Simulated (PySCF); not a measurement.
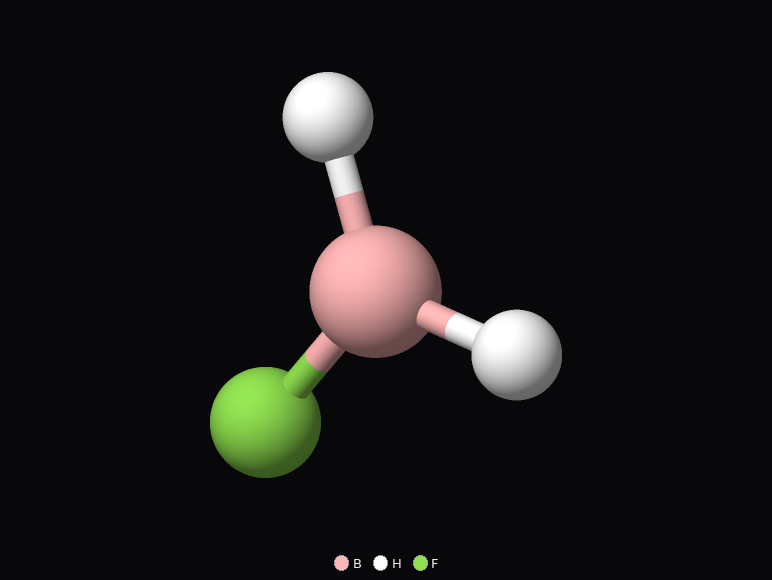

The computed structure is the end point of a PBE0-D4/def2-TZVP optimisation. No frequency run is at hand to confirm it as a minimum. Level of theory: RHF-CCSD(T), frozen core/def2-TZVPP, density fitting (PySCF 2.14.0).

Q: Estimate the T1 diagnostic.

A: 0.013.

Time and hardware: a run of the CCSD(T)/def2-TZVPP calculation behind this (4 atoms in its input) needed 10 s of wall time on 4 threads of Arm Neoverse V1. The host was shared, so the time is rough.
